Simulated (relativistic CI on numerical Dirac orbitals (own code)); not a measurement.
```
atom Nb  Z=41  charge=3  electrons=38
nucleus A=93  rms_radius_fm=4.3240
hamiltonian dirac-coulomb  breit=on  qed=on  c_scale=1
orbitals kli  potential=per-configuration
slater_scale 0.8
correlation none
mixing on
configurations
  [Kr] 4d2
  [Ne] 3s2 3p5 3d10 4s2 4p6 4d3
end
absorption M2,3 T=10 lorentz=3.0 gauss=0.4
crystal_field D4h 10Dq=26150 Ds=1880 Dt=530
```

Multiplet model: relativistic Dirac–Coulomb–Breit theory, one configuration a step, Slater integrals scaled by 0.8, 10 K, Voigt broadening (Lorentzian 3 eV, Gaussian 0.4 eV full widths), computed with a radial Dirac CI code. Dichroism is for the ground state at zero temperature, magnetised by an exchange field of 10 meV on Sz.

The M₂,₃ X-ray absorption spectrum that results:

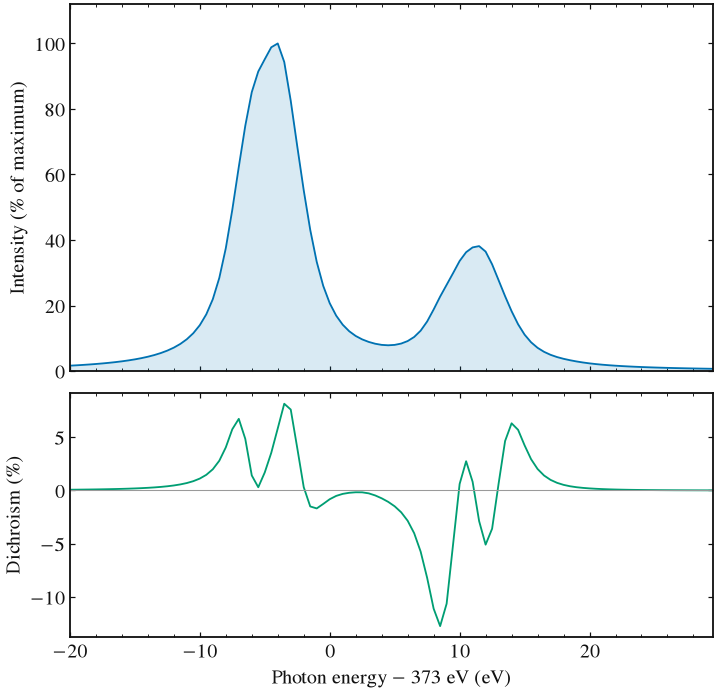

The main maxima lie at 368.8 eV (100) and 384.3 eV (38), heights in % of the largest; the centroid is at 372.6 eV. The lower edge holds 0.73 of the intensity (branching ratio, edges parted at 379 eV), and the core spin-orbit splitting of the orbitals is 15.8 eV. The ground state has S = 1.00. The circular dichroism (Δm = −1 less Δm = +1) is largest at 381.5 eV, −13 % of the isotropic maximum; its integrals over the lower and upper edge are 0.012 and −0.009 of the sum over the three polarisations. The magnetised ground state has ⟨Lz⟩ = 0.01 and ⟨Sz⟩ = −0.98.

Note: free-ion energies, so absolute edge positions are off by a few eV from solids.
